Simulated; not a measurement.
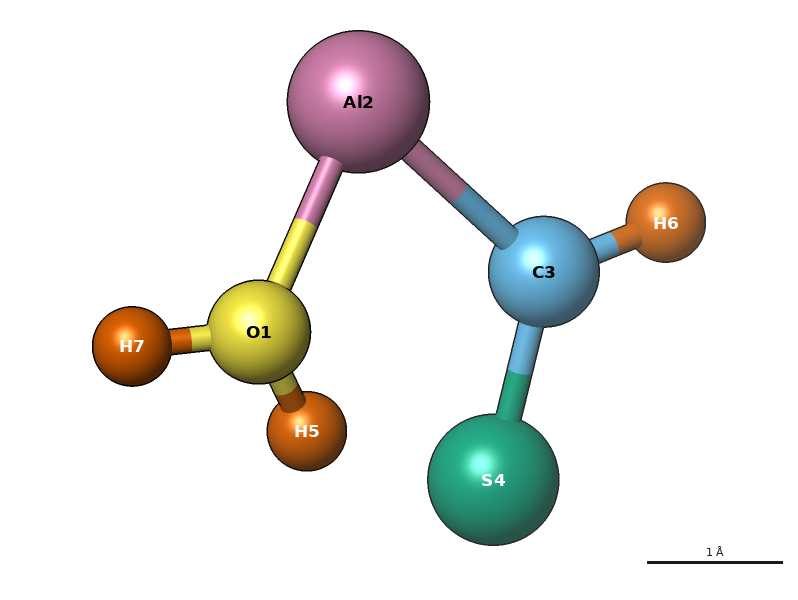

Computed geometry: PBE0-D4/def2-TZVP optimisation. No frequency run is at hand to confirm it as a minimum.

Find the hydrogen bonds (donors O, N, F, S or Cl) and give their geometry.

```json
{"D–H···A": "O1–H5···S4", "D–H (Å)": "1.02", "H···A (Å)": "1.99", "angle (°)": "142", "kind": "intramolecular"}
```

The PBE0-D4/def2-TZVP run behind this (7 atoms in its input) took 29 s of wall time on 2 threads of Intel Xeon 6975P-C. The host was shared, so the time is rough. The program was a development build.
